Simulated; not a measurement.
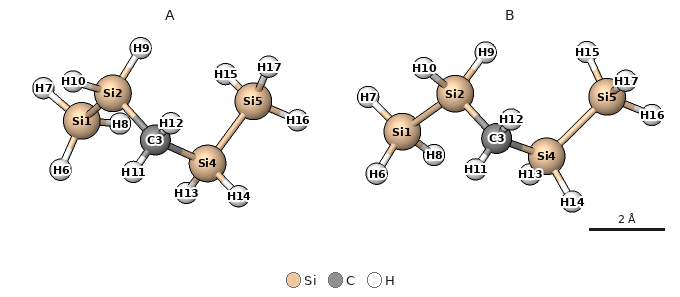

Two geometries of CH12Si4, drawn at one scale. One is the start of a relaxation, the other its converged end. The picture is a ball-and-stick view, seen at a tilt.

All numbers below come from RKS B3LYP-D4/STO-3G. (no spin polarisation; force threshold 0.015 eV/Å; at most 40 steps)

Q: Which one is relaxed?

A: Structure A is the relaxed one. The run was meant to prepare an end point of a later path (torsion) calculation, from a guessed geometry; whether the relaxed structure still is that end point isn't judged here. Over 19 accepted moves (22 points after the start) the energy falls by 22.2 kcal/mol. Largest force component: 6.1 eV/Å at the start, 0.01 eV/Å at the end. The line search rejected the trial steps at points 5, 17, 19 of the run, counted from 0. The forces were under the threshold at step 6 (counted from 0), but the run went on from there. The atom that moves furthest after the best rigid fit is H8 (1.10 Å). By element the largest moves are H 1.10 Å, Si 0.62 Å, C 0.25 Å. Among the contacts that change: C3–Si4 1.755 → 1.884 Å, Si4–H13 1.565 → 1.447 Å, Si5–H17 1.523 → 1.444 Å, Si2–H9 1.525 → 1.447 Å. Among the angles between lasting bonds that change: H13–Si4–H14 101.3° → 106.9°, H6–Si1–H7 112.3° → 107.7°, C3–Si4–H13 112.9° → 108.3°. Among other motions, groups turn about Si2–C3 by about 20°. The run took 84 s on 1 thread of Arm Neoverse V2, with other jobs on the host, peak memory 0.14 GiB.

Limits of the set-up: STO-3G is a minimal basis, so the numbers are rough.
